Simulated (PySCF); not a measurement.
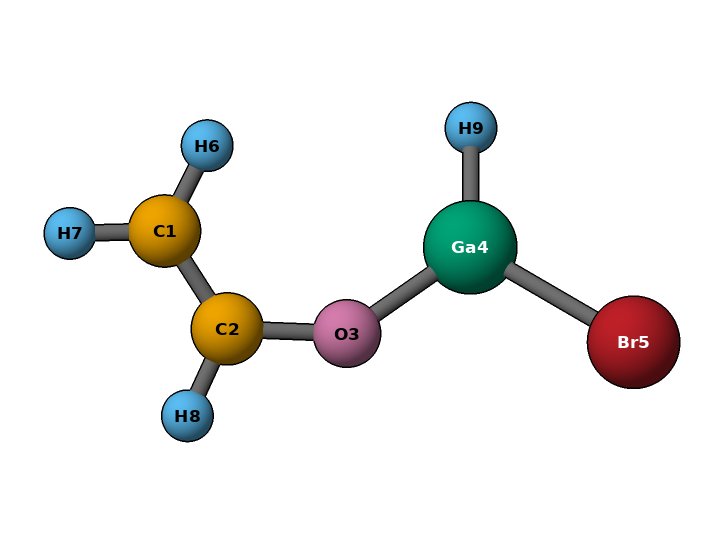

The questions are on IAO charges. The geometry was computed by an optimisation with GFN2-xTB. No frequency run is at hand to confirm it as a minimum. Properties computed with PBE0/pcSseg-1, gas phase (PySCF 2.14.0).

### Which atom carries the highest charge (most positive or least negative)?

Ga4 (0.78 e).

### And the lowest?

O3 (−0.56 e).

Give the IAO charges atom by atom.

```csv
atom,value (e)
C1,−0.40
C2,0.08
O3,−0.56
Ga4,0.78
Br5,−0.23
H6,0.14
H7,0.16
H8,0.16
H9,−0.13
```

The geometry is semi-empirical. Around Br, Ga such bond lengths and angles can be off by a tenth of an ångström or more and by several degrees, and values that hang on the shape move with them.

Cost: the PBE0/pcSseg-1 NMR shielding run behind this (9 atoms in its input) took 42 s (wall time) on one thread of Arm Neoverse N1, with a peak memory of 0.7 GiB. The host was shared with other jobs, which can slow a run.
